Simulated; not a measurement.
# H2Sb: rigid scan of one bond length, by script

How does the energy of H2Sb change as one bond is stretched? The task is a rigid scan of one bond length, for H2Sb. SMILES: [SbH2].

Program: an electronic-structure code through its Python package. Level of theory: r2SCAN0/def2-SVP. These are calculated values, not measurements.

**1. Starting point**

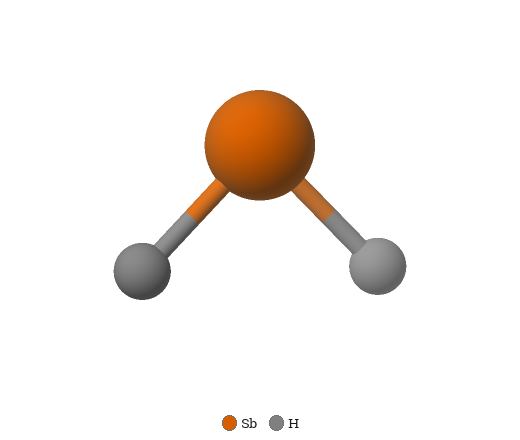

The structure that the script starts from, seen from a chosen angle (antimony orange, hydrogen grey).

The script reads h2sb.xyz:

```xyz
3

Sb    0.71500   -0.37280    0.34240
H     0.03610    1.30610    0.16440
H    -0.76200   -0.99810   -0.52000
```

**2. Script**

Input file scan.py:

```python
import dft as az
import matplotlib.pyplot as plt
import numpy as np

geometry = az.Crystal.molecule_from_extxyz('h2sb.xyz')

symbols = [site.symbol for site in geometry.cartesian_sites]
start = np.array([site.position_ang for site in geometry.cartesian_sites])
axis = (start[2] - start[0]) / np.linalg.norm(start[2] - start[0])
moving = [2]
lengths, energies = [1.55, 1.68, 1.82, 2.0, 2.28, 2.73, 3.28, 4.01], []
for length in lengths:
    xyz = start.copy()
    xyz[moving] += (length - np.linalg.norm(start[2] - start[0])) * axis
    point = az.Crystal.molecule()
    for symbol, place in zip(symbols, xyz):
        point = point.atom(symbol, place.tolist())
    calc = (
        point.calculation()
        .basis(gaussian='def2-SVP')
        .functional('r2scan0')
        .spin('collinear', total=1)
    )
    rep = calc.run().report
    energies.append(rep['free_energy_ev'])
    print(f'r = {length:6.3f} A  E = {energies[-1]:.5f} eV  <S^2> = {abs(rep["mean_field"]["state"]["spin_squared"]):.3f}')

print('energy above the lowest point (eV):', [round(e - min(energies), 3) for e in energies])
plt.figure(figsize=(4.5, 3))
plt.plot(lengths, np.array(energies) - min(energies), 'o-')
plt.xlabel('bond length (A)')
plt.ylabel('E - E(min) (eV)')
plt.tight_layout()
plt.savefig('scan.png', dpi=100)
```

**3. The calls as engine input**

The engine receives this input (first run):

```yaml
crystal:
  periodic: [false, false, false]
  atoms:
    - { symbol: Sb, position_ang: [0.715, -0.3728, 0.3424] }
    - { symbol: H, position_ang: [0.0361, 1.3061, 0.1644] }
    - { symbol: H, position_ang: [-0.5421517972091368, -0.9050254697324801, -0.39163365600078504] }
basis:
  gaussian:
    orbitals: def2-SVP
hamiltonian:
  xc: r2scan0
magnetization:
  spin_polarized: true
  initial_magnetization: 1.0
```

**4. Launch**

Command:

```
> python scan.py
```

What it wrote:

```text
r =  1.550 A  E = -6570.45672 eV  <S^2> = 0.757
r =  1.680 A  E = -6570.68583 eV  <S^2> = 0.757
r =  1.820 A  E = -6570.61884 eV  <S^2> = 0.758
r =  2.000 A  E = -6570.27734 eV  <S^2> = 0.760
r =  2.280 A  E = -6569.53602 eV  <S^2> = 0.807
r =  2.730 A  E = -6568.65518 eV  <S^2> = 1.337
r =  3.280 A  E = -6568.21193 eV  <S^2> = 1.619
r =  4.010 A  E = -6568.03685 eV  <S^2> = 1.737
energy above the lowest point (eV): [0.229, 0.0, 0.067, 0.408, 1.15, 2.031, 2.474, 2.649]
```

It took 35 s on 1 thread of Arm Neoverse V1, shared host; peak memory 0.23 GiB.

**5. Inputs of later runs**

The engine's inputs for some of the other runs:

Run 3, against run 1:

```diff
@@ -6 +6 @@
-    - { symbol: H, position_ang: [-0.5421517972091368, -0.9050254697324801, -0.39163365600078504] }
+    - { symbol: H, position_ang: [-0.7611395296262121, -0.9977357128471702, -0.5194975831751153] }
```

Run 4, against run 1:

```diff
@@ -6 +6 @@
-    - { symbol: H, position_ang: [-0.5421517972091368, -0.9050254697324801, -0.39163365600078504] }
+    - { symbol: H, position_ang: [-0.9071313512375956, -1.0595425415902968, -0.6047402012913354] }
```

Run 5, against run 1:

```diff
@@ -6 +6 @@
-    - { symbol: H, position_ang: [-0.5421517972091368, -0.9050254697324801, -0.39163365600078504] }
+    - { symbol: H, position_ang: [-1.1342297404108588, -1.1556864974129384, -0.7373398294721223] }
```

**6. The engine's runs**

The 8 runs, in the order started:

```tsv
run	distance (Å)	energy from run 2 (eV)	<S²>	SCF cycles	CPU time (s)
1	1.55	0.2291	0.76	20	2.5
2	1.68	0.0000	0.76	21	2.4
3	1.82	0.0670	0.76	19	2.3
4	2.00	0.4085	0.76	22	2.4
5	2.28	1.1498	0.81	32	3.1
6	2.73	2.0307	1.34	48	4.6
7	3.28	2.4739	1.62	62	7.2
8	4.01	2.6490	1.74	62	8.9
```

**7. Results**

| quantity | value |
| --- | --- |
| runs compared | 8 |
| range of energy | 2.649 eV |
| lowest point, distance (Å) | 1.68 |

In words: The curve has its lowest point inside the range, at 1.68. The ends stand 0.229 and 2.65 eV above it. The distance scanned is the script's pair 0, 2. <S²> moves from 0.76 to 1.74: along the scan the mean field breaks spin symmetry. The rest of the molecule is held rigid at a force-field or estimated start geometry, and the basis set is modest; single-reference methods fail as a bond breaks. def2 sets replace the cores of elements past krypton by effective core potentials. The species is open-shell (spin multiplicity 2).
